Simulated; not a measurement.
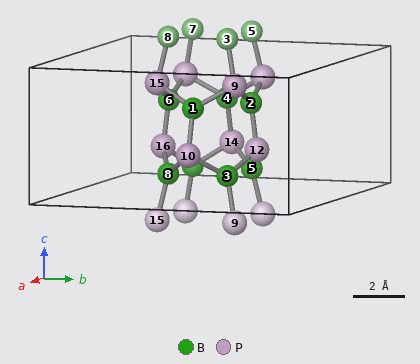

*The structure as given in the input (ball-and-stick view of the cell of the calculation, with the vacuum cut short, seen slightly off an axis; neighbours outside the cell are drawn fainter; atoms are numbered from 1 in the order of the input).*

Near neighbours in the crystal (not all of them lie inside the picture): B has 3 P at 1.88 to 1.92 Å; P has 3 B at 1.88 to 1.92 Å.

Run report: BP, single-point calculation

- system: BP (16 atoms in the cell)
- method: DFT, PBE, plane waves, PAW

Input
```yaml
crystal:
  lattice:
    - [12.6, 0.0, 0.0]
    - [0.0, 12.9, 0.0]
    - [0.0, 0.0, 5.4952167141]
  atoms:
    - { symbol: B, position: [0.6623353911, 0.5, 0.6620521672] }
    - { symbol: B, position: [0.5, 0.6347229845, 0.6754354818] }
    - { symbol: B, position: [0.6163735914, 0.5969105266, 0.166522649] }
    - { symbol: B, position: [0.3376646089, 0.5, 0.6620521672] }
    - { symbol: B, position: [0.3836264086, 0.5969105266, 0.166522649] }
    - { symbol: B, position: [0.5, 0.3652770155, 0.6754354818] }
    - { symbol: B, position: [0.3836264086, 0.4030894734, 0.166522649] }
    - { symbol: B, position: [0.6163735914, 0.4030894734, 0.166522649] }
    - { symbol: P, position: [0.6345259832, 0.6268951586, 0.8318189281] }
    - { symbol: P, position: [0.7080344832, 0.5, 0.3297901643] }
    - { symbol: P, position: [0.3654740168, 0.6268951586, 0.8318189281] }
    - { symbol: P, position: [0.5, 0.6535234679, 0.3360390327] }
    - { symbol: P, position: [0.3654740168, 0.3731048414, 0.8318189281] }
    - { symbol: P, position: [0.2919655168, 0.5, 0.3297901643] }
    - { symbol: P, position: [0.6345259832, 0.3731048414, 0.8318189281] }
    - { symbol: P, position: [0.5, 0.3464765321, 0.3360390327] }
basis:
  ecutwfc: 420
kpoints:
  mp_grid: { grid: [1, 1, 9] }
hamiltonian:
  xc: pbe
scf:
  occupations: { method: fermi_dirac, width: 0.3 }
  n_extra_bands: 0
  max_iter: 75
output:
  forces: true
  eigenvalues: true
  stress: true
```

Run on 4 threads of Arm Neoverse V2, 24 GiB of memory available, shared host.

Launched with:
```bash
dft run input.yaml --threads 4 --pin off --max-ram 11264MiB --backend cpu --events-out ev --progress --plain --runs-dir out
```

The program's output
```
Error: inconsistent input (scf.n_extra_bands, scf.occupations.method): n_bands = 32 leaves no empty band above the 32 bands per channel that the deck's 64 electrons occupy, and the occupations search for the Fermi level (a smearing at a finite width, or tetrahedra): a level found among occupied bands alone can fill a metal as an insulator; raise scf.n_extra_bands until at least 33 bands are solved (omitted, it auto-derives to 58) (see scf.n_extra_bands in the input reference)
```

What the run reported

```json
{"quantity": "outcome", "value": "refused by the program"}
```

This input holds a deliberate fault: too few bands (`scf.n_extra_bands` and `scf.occupations`). Smearing needs empty bands above the Fermi level. The program refused the input: “inconsistent input (scf.n_extra_bands, scf.occupations.method): n_bands = 32 leaves no empty band above the 32 bands per channel that the deck's 64 electrons occupy, and the occupations search for the Fermi level (a smearing at a finite width, or tetrahedra): a level found among occupied bands alone can fill a metal as an insulator …”

The run behind this (16 atoms in its input) lasted 0.04 s of wall time on 4 threads of Arm Neoverse V2. The machine was shared, and the program was a development build.
